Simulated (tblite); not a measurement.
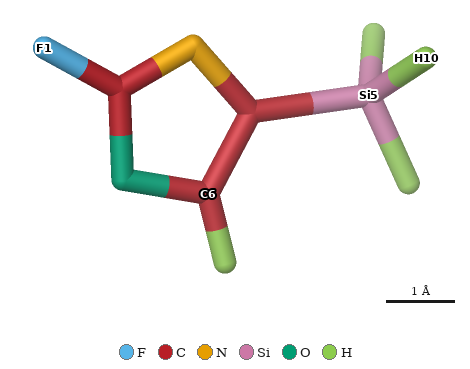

The input geometry (stick view, seen at a tilt; atoms are numbered from 1 in the order of the input). Bond lengths as drawn: C–C 1.38 Å, C–F 1.35 Å, C–H 1.08 Å, C–N 1.30 to 1.38 Å, C–O 1.37 Å, C–Si 1.86 Å and H–Si 1.48 to 1.49 Å.

## Run report: C$_{3}$H$_{4}$FNOSi, geometry relaxation

System: C$_{3}$H$_{4}$FNOSi, SMILES Fc1nc([SiH3])co1.
Method: GFN2-xTB geometry optimisation, gas phase (tblite 0.8.0).

The input
```
{"job": {"xc": "GFN2-xTB", "basis": "xTB", "kind": "relax"}, "charge": 0, "multiplicity": 1}
F      3.245100     0.944800     0.640700
C      2.055200     0.390000     0.309800
N      0.912200     0.996100     0.479300
C     -0.023500     0.091700     0.022100
Si    -1.869300     0.339500    -0.005300
C      0.610000    -1.059300    -0.384300
O      1.954400    -0.874800    -0.205000
H     -2.413200     0.581500     1.351600
H     -2.530300    -0.875000    -0.556800
H     -2.244700     1.482100    -0.883900
H      0.309600    -2.014000    -0.794200
```

The first line tells a small driver script what to run in tblite; the rest is the geometry in Å.

Launched with:
```bash
OMP_NUM_THREADS=1 python <driver script> task.json out
```

Log
```
step      E/eV     max force
  0    -595.92894    1.877
  1    -596.04009    1.086
  2    -596.09086    0.842
  3    -596.10944    0.579
  4    -596.11873    0.197
  5    -596.12153    0.207
  6    -596.12473    0.177
  7    -596.12674    0.155
  8    -596.12864    0.123
  9    -596.12996    0.119
 10    -596.13107    0.107
 11    -596.13202    0.084
 12    -596.13277    0.082
 13    -596.13325    0.051
 14    -596.13363    0.071
 15    -596.13406    0.072
 16    -596.13456    0.064
 17    -596.13497    0.059
 18    -596.13522    0.054
 19    -596.13540    0.061
 20    -596.13564    0.063
 21    -596.13602    0.077
 22    -596.13656    0.079
 23    -596.13709    0.060
 24    -596.13739    0.041
 25    -596.13753    0.034
 26    -596.13753    0.034
 27    -596.13757    0.025
 28    -596.13765    0.017
 29    -596.13767    0.019
 30    -596.13770    0.013
 31    -596.13771    0.012
 32    -596.13772    0.011
 33    -596.13773    0.006
 34    -596.13773    0.004
```

Trajectory as extended XYZ (Å, eV, eV/Å), 12 frames, from step=0 to step=34
```
11
Properties=species:S:1:pos:R:3:forces:R:3 step=0 energy=-595.92894
F     3.2451    0.9448    0.6407   -1.3780  -1.1270  -0.5960
C     2.0552    0.3900    0.3098   -0.5420   0.2650   0.2310
N     0.9122    0.9961    0.4793    0.9600  -1.0690  -0.5250
C    -0.0235    0.0917    0.0221    0.1190  -0.7220  -0.1270
Si   -1.8693    0.3395   -0.0053   -1.0610   0.4210  -0.0530
C     0.6100   -1.0593   -0.3843    0.6660   0.7740   0.3060
O     1.9544   -0.8748   -0.2050    0.3990   1.1190   0.4540
H    -2.4132    0.5815    1.3516    0.2470  -0.0610  -0.2700
H    -2.5303   -0.8750   -0.5568    0.3490   0.2360   0.1420
H    -2.2447    1.4821   -0.8839    0.2300  -0.3100   0.2570
H     0.3096   -2.0140   -0.7942    0.0110   0.4740   0.1810
11
Properties=species:S:1:pos:R:3:forces:R:3 step=3 energy=-596.10944
F     3.2011    0.8975    0.6167    0.1180  -0.1520  -0.0580
C     2.0335    0.3856    0.3132   -0.1200   0.0890   0.0270
N     0.9141    0.9775    0.4647   -0.5390   0.2080   0.0360
C    -0.0318    0.0684    0.0192   -0.0850  -0.0830  -0.0240
Si   -1.9029    0.3541   -0.0070    0.1840  -0.0690   0.0180
C     0.6427   -1.0429   -0.3777    0.1200  -0.0260  -0.0030
O     1.9822   -0.8430   -0.1911   -0.0170  -0.2340  -0.0860
H    -2.4021    0.5798    1.3432    0.0510   0.0300   0.0990
H    -2.5131   -0.8650   -0.5504    0.1080  -0.0160   0.0110
H    -2.2343    1.4729   -0.8753    0.0520   0.1360  -0.0700
H     0.3160   -1.9824   -0.7816    0.1290   0.1170   0.0490
11
Properties=species:S:1:pos:R:3:forces:R:3 step=6 energy=-596.12473
F     3.2003    0.8785    0.6083   -0.0720   0.0090  -0.0060
C     2.0155    0.3942    0.3157    0.0020   0.0280   0.0040
N     0.8875    0.9817    0.4636    0.0400  -0.0300   0.0050
C    -0.0389    0.0571    0.0159   -0.0250   0.0310   0.0020
Si   -1.8962    0.3539   -0.0061   -0.0880   0.0630  -0.0030
C     0.6514   -1.0435   -0.3774   -0.0950  -0.0530  -0.0180
O     1.9803   -0.8410   -0.1896   -0.0330   0.1190   0.0490
H    -2.3943    0.5823    1.3498    0.0810   0.0170   0.0020
H    -2.5008   -0.8665   -0.5490    0.0650  -0.0280   0.0000
H    -2.2262    1.4817   -0.8782    0.0860   0.0020   0.0330
H     0.3269   -1.9756   -0.7789    0.0390  -0.1590  -0.0660
11
Properties=species:S:1:pos:R:3:forces:R:3 step=9 energy=-596.12996
F     3.1949    0.8743    0.6053   -0.0530   0.1010   0.0320
C     2.0058    0.4013    0.3169   -0.0260  -0.0750  -0.0170
N     0.8756    0.9826    0.4645   -0.0190  -0.0090  -0.0150
C    -0.0459    0.0537    0.0137   -0.0320  -0.0020   0.0030
Si   -1.8996    0.3587   -0.0058   -0.0500  -0.0080  -0.0010
C     0.6439   -1.0492   -0.3789    0.0050   0.0160   0.0050
O     1.9718   -0.8318   -0.1857    0.0190  -0.1080  -0.0470
H    -2.3807    0.5863    1.3551    0.0430   0.0210   0.0050
H    -2.4869   -0.8712   -0.5486    0.0240   0.0090   0.0060
H    -2.2118    1.4890   -0.8772    0.0440   0.0220   0.0130
H     0.3384   -1.9912   -0.7853    0.0450   0.0320   0.0160
11
Properties=species:S:1:pos:R:3:forces:R:3 step=12 energy=-596.13277
F     3.1820    0.8844    0.6073   -0.0440   0.0340   0.0110
C     1.9985    0.3971    0.3159    0.0040   0.0140   0.0010
N     0.8683    0.9792    0.4623   -0.0100  -0.0490  -0.0190
C    -0.0532    0.0505    0.0123    0.0170  -0.0500  -0.0180
Si   -1.9066    0.3612   -0.0057    0.0810  -0.0120   0.0050
C     0.6394   -1.0514   -0.3798    0.0260  -0.0240  -0.0140
O     1.9684   -0.8361   -0.1876   -0.0050   0.0190   0.0110
H    -2.3672    0.5919    1.3596   -0.0030   0.0230   0.0280
H    -2.4766   -0.8736   -0.5480   -0.0390  -0.0120  -0.0100
H    -2.1975    1.4966   -0.8748    0.0030   0.0340  -0.0050
H     0.3498   -1.9971   -0.7875   -0.0280   0.0230   0.0090
11
Properties=species:S:1:pos:R:3:forces:R:3 step=15 energy=-596.13406
F     3.1717    0.8945    0.6102    0.0160   0.0120   0.0070
C     1.9949    0.3962    0.3153   -0.0090   0.0230   0.0050
N     0.8629    0.9734    0.4597   -0.0190   0.0250   0.0120
C    -0.0543    0.0431    0.0095    0.0100  -0.0160  -0.0090
Si   -1.9026    0.3612   -0.0051   -0.0420   0.0080  -0.0020
C     0.6415   -1.0554   -0.3817    0.0260  -0.0260  -0.0060
O     1.9690   -0.8372   -0.1876    0.0480   0.0150   0.0080
H    -2.3609    0.5972    1.3636    0.0150   0.0060  -0.0310
H    -2.4771   -0.8747   -0.5484   -0.0270   0.0390   0.0120
H    -2.1903    1.5030   -0.8732    0.0140  -0.0250   0.0310
H     0.3506   -1.9985   -0.7881   -0.0310  -0.0600  -0.0260
11
Properties=species:S:1:pos:R:3:forces:R:3 step=18 energy=-596.13522
F     3.1626    0.9064    0.6141    0.0170  -0.0030   0.0010
C     1.9904    0.3991    0.3157    0.0010  -0.0020   0.0040
N     0.8547    0.9690    0.4577   -0.0060  -0.0020  -0.0050
C    -0.0545    0.0322    0.0050   -0.0150   0.0000   0.0010
Si   -1.9015    0.3613   -0.0048   -0.0140  -0.0140  -0.0040
C     0.6472   -1.0636   -0.3847   -0.0040   0.0060   0.0070
O     1.9742   -0.8356   -0.1865   -0.0070  -0.0050  -0.0100
H    -2.3525    0.6040    1.3643    0.0090  -0.0010  -0.0160
H    -2.4826   -0.8708   -0.5474   -0.0420   0.0300   0.0080
H    -2.1810    1.5073   -0.8677    0.0060  -0.0110   0.0100
H     0.3485   -2.0067   -0.7916    0.0540   0.0020   0.0050
11
Properties=species:S:1:pos:R:3:forces:R:3 step=21 energy=-596.13602
F     3.1598    0.9117    0.6161   -0.0420  -0.0210  -0.0110
C     1.9881    0.4007    0.3166    0.0030  -0.0030  -0.0120
N     0.8493    0.9663    0.4559    0.0210  -0.0140   0.0010
C    -0.0568    0.0261    0.0026    0.0210   0.0010   0.0060
Si   -1.9034    0.3593   -0.0052    0.0530   0.0080   0.0030
C     0.6500   -1.0672   -0.3854    0.0000   0.0050  -0.0050
O     1.9763   -0.8343   -0.1870   -0.0150   0.0200   0.0150
H    -2.3461    0.6077    1.3620   -0.0140   0.0030   0.0460
H    -2.4953   -0.8633   -0.5457   -0.0640  -0.0380  -0.0200
H    -2.1743    1.5078   -0.8627   -0.0080   0.0320  -0.0300
H     0.3579   -2.0122   -0.7930    0.0440   0.0060   0.0070
11
Properties=species:S:1:pos:R:3:forces:R:3 step=24 energy=-596.13739
F     3.1483    0.9226    0.6199   -0.0070  -0.0020  -0.0040
C     1.9822    0.4035    0.3165   -0.0020   0.0000  -0.0100
N     0.8388    0.9594    0.4525    0.0070   0.0120   0.0140
C    -0.0587    0.0119   -0.0022    0.0120   0.0030   0.0030
Si   -1.9019    0.3559   -0.0059   -0.0270   0.0190   0.0020
C     0.6577   -1.0752   -0.3878    0.0170  -0.0040  -0.0100
O     1.9810   -0.8307   -0.1866    0.0260  -0.0050   0.0130
H    -2.3334    0.6168    1.3635   -0.0080  -0.0120   0.0380
H    -2.5324   -0.8509   -0.5443   -0.0090  -0.0100  -0.0030
H    -2.1602    1.5137   -0.8560   -0.0030   0.0200  -0.0350
H     0.3841   -2.0244   -0.7955   -0.0050  -0.0220  -0.0090
11
Properties=species:S:1:pos:R:3:forces:R:3 step=27 energy=-596.13757
F     3.1474    0.9232    0.6200    0.0060   0.0050  -0.0010
C     1.9818    0.4036    0.3161    0.0050   0.0030   0.0010
N     0.8385    0.9593    0.4527    0.0020  -0.0030   0.0020
C    -0.0584    0.0111   -0.0024   -0.0030  -0.0030  -0.0020
Si   -1.9026    0.3564   -0.0059   -0.0200   0.0140   0.0030
C     0.6588   -1.0758   -0.3884    0.0060  -0.0030  -0.0040
O     1.9820   -0.8307   -0.1861    0.0090  -0.0020   0.0050
H    -2.3330    0.6169    1.3652   -0.0030  -0.0140   0.0170
H    -2.5353   -0.8505   -0.5443    0.0000   0.0060   0.0040
H    -2.1595    1.5149   -0.8570   -0.0010   0.0050  -0.0220
H     0.3858   -2.0257   -0.7959   -0.0020  -0.0070  -0.0030
11
Properties=species:S:1:pos:R:3:forces:R:3 step=30 energy=-596.13770
F     3.1481    0.9240    0.6198   -0.0070   0.0000  -0.0020
C     1.9823    0.4037    0.3164   -0.0030  -0.0030   0.0020
N     0.8386    0.9586    0.4529   -0.0030   0.0020   0.0000
C    -0.0587    0.0105   -0.0028    0.0040   0.0010   0.0010
Si   -1.9042    0.3585   -0.0054    0.0130   0.0020   0.0010
C     0.6594   -1.0762   -0.3888   -0.0040   0.0040   0.0030
O     1.9828   -0.8308   -0.1855   -0.0050  -0.0030  -0.0030
H    -2.3335    0.6146    1.3677    0.0010  -0.0070  -0.0030
H    -2.5355   -0.8495   -0.5436   -0.0020   0.0090   0.0040
H    -2.1597    1.5156   -0.8605    0.0000  -0.0050  -0.0030
H     0.3859   -2.0263   -0.7961    0.0060   0.0010   0.0000
11
Properties=species:S:1:pos:R:3:forces:R:3 step=34 energy=-596.13773
F     3.1475    0.9241    0.6194    0.0010   0.0000   0.0000
C     1.9820    0.4034    0.3167    0.0030   0.0010  -0.0010
N     0.8385    0.9586    0.4530   -0.0010   0.0010   0.0010
C    -0.0586    0.0107   -0.0027   -0.0010   0.0000   0.0000
Si   -1.9033    0.3594   -0.0052   -0.0040  -0.0010  -0.0010
C     0.6592   -1.0761   -0.3886    0.0000   0.0000   0.0000
O     1.9825   -0.8310   -0.1855    0.0010   0.0020   0.0020
H    -2.3335    0.6128    1.3680    0.0020  -0.0010  -0.0020
H    -2.5359   -0.8477   -0.5428   -0.0030   0.0020   0.0000
H    -2.1597    1.5149   -0.8620    0.0020  -0.0020   0.0010
H     0.3866   -2.0263   -0.7962   -0.0010  -0.0010  -0.0010
```

Results in brief

| quantity | value |
| --- | --- |
| outcome | converged |
| total energy | −596.1377 eV |
| hardware | 1 CPU thread, shared host |
| peak memory | 0.2 GiB |

Cost: the GFN2-xTB geometry optimisation behind this (11 atoms in its input) took 0.28 s on one thread of Intel Xeon at 2.8 GHz. The machine was shared, so the time is rough.
